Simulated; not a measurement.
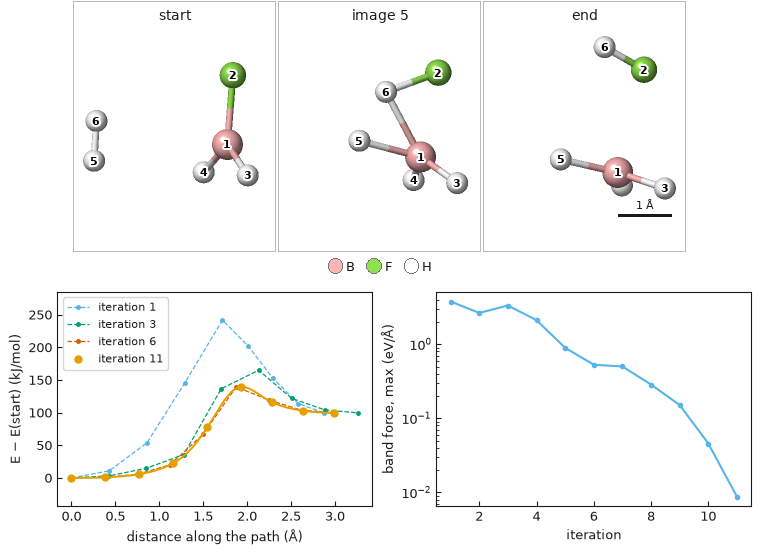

A search for the minimum-energy path of BH4F, made up at the start of BH$_{2}$F and H2 by the nudged elastic band. Images are numbered from 0 (start) to 8 (end). The plot follows the band through its iterations. Style: ball-and-stick. Shown at a tilt.

Theory: RKS PBE0-D4/def2-SVPD. Set-up: 7 movable images; climbing image; force threshold 0.03 eV/Å; iteration limit 60; starting path through a guess of the saddle point.

Q: How did the profile develop, and is the result final?

A: The result is final at these settings. The band converged in 11 iterations. The largest component of the band force went from 3.8 to 0.0088 eV/Å. The climbing image converged on the top of the path. Its vibrational analysis gives one imaginary mode (1112i cm⁻¹), as a transition state must have. The first iteration put the highest image at 241.7 kJ/mol. Forward barrier 139.5 kJ/mol, backward barrier 39.8 kJ/mol, with image 5 at the top; the reaction energy is +99.7 kJ/mol.

Limits of the set-up: the start holds two separate molecules, 2.8 Å apart at their closest, whose relative position is a soft coordinate.

Wall time of the runs: PBE0-D4/def2-SVPD vibrational analysis, 32 s; PBE0-D4/def2-SVPD path search (6 atoms), 1.9 min. They ran on one thread of Arm Neoverse V1. Each time covers all that its run computed. The hosts were shared, so the times are rough. The program was a development build.
